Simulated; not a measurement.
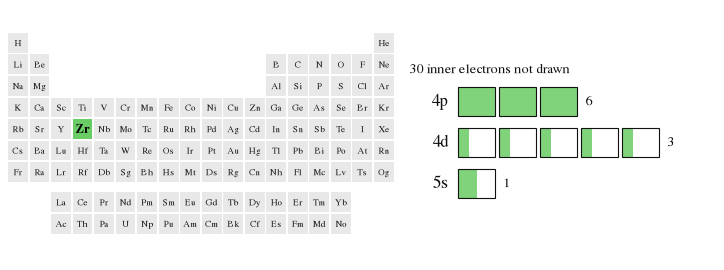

**Figure 1.** Left, the place of zirconium in the periodic table; right, the outer shells as the input fills them: a box for each of the 2l + 1 orbitals, shaded by the share of the shell that is filled, with the electron count at the right.

# Atomic calculation for Zr

The neutral zirconium atom in the configuration [Kr] 4d3 5s1. Computed at this level: scalar-relativistic Kohn-Sham, PBEsol, spin-unpolarised, spherical densities, point nucleus (the in-house radial solver).

## Key numbers

- outcome: converged
- total energy: −3596.4386 hartree
- kinetic energy: 3697.6091 hartree
- electron–nucleus energy: −8664.9206 hartree
- Hartree energy: 1482.7809 hartree
- exchange–correlation energy: −111.907919 hartree
- radius at density 0.001 e/bohr³: 4.95 bohr
- SCF iterations: 14
- hardware: 1 CPU thread, shared host

## Input
```
Z 40
configuration [Kr] 4d3 5s1
relativity scalar-relativistic
functional pbe_sol,pbe_sol
spin unpolarised
nucleus point
c 137.035999084
```

Energies in input and log are in hartree, lengths in bohr.

## Log
```
1s      1   2.0000        -654.55367704
2s      1   2.0000         -90.62765788
2p      1   6.0000         -80.82670218
3s      1   2.0000         -14.77429005
3p      1   6.0000         -11.58204377
3d      1  10.0000          -6.33814709
4s      1   2.0000          -1.92488125
4p      1   6.0000          -1.12016613
4d      1   3.0000          -0.08622412
5s      1   1.0000          -0.14222039
Etot -3596.4385737829894
Ekin 3697.609103412029
Encl -8664.920626863359
Eh 1482.7808683637097
Exc -111.90791869536886
err 6.672313143847219e-09
it 14
```

## Slater integrals of the outer shells (hartree)

```tsv
integral	value
F0(4d,4d)	0.3693
F2(4d,4d)	0.1725
F4(4d,4d)	0.1089
F0(4d,5s)	0.2705
G2(4d,5s)	0.0789
F0(4d,4p)	0.4623
F2(4d,4p)	0.2001
G1(4d,4p)	0.2354
```

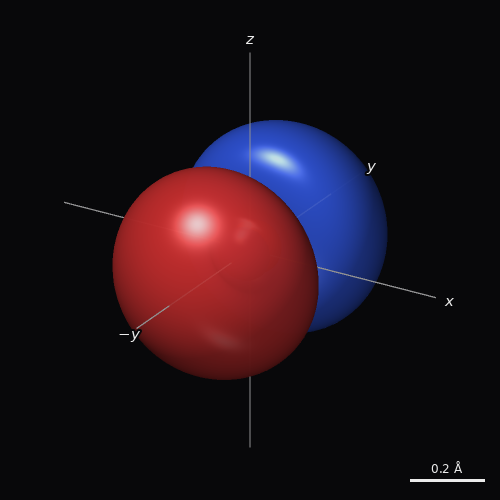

**Figure 2.** One occupied orbital is shown. The surface of constant |ψ| that holds about 90 % of the electron is drawn, blue where ψ is positive and red where it is negative. The radial function comes from the spherical calculation and is multiplied by a real spherical harmonic; the overall sign is chosen so that the largest lobe of P(r) is positive; at the scalar-relativistic level it is the large component. It is 3p(y). It has the nodal plane xz and 1 radial node, at r = 0.177 bohr; the inner lobes are mostly hidden by the outer ones. The outermost maximum of P² lies at 0.402 bohr, ⟨r⟩ = 0.462 bohr, 90 % of the charge lies within 0.700 bohr, and the eigenvalue is −315.2 eV, with 6 electrons in the shell.

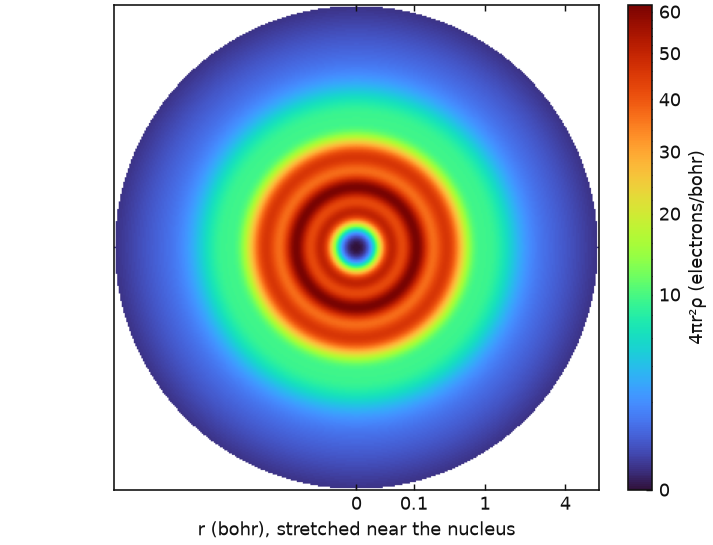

**Figure 3.** The radial density 4πr²ρ as a disc about the nucleus, with the radius drawn as r to the power 0.35. There are 3 maxima, at r = 0.0261, 0.116 and 0.366 bohr, parted by minima at 0.0528 and 0.236 bohr, inside which lie 2.0 and 11.1 electrons. The configuration has 5 principal shells, so not every shell has a maximum of its own.

Time and hardware: the run behind this took 0.15 s of wall time on one thread (processor not recorded).
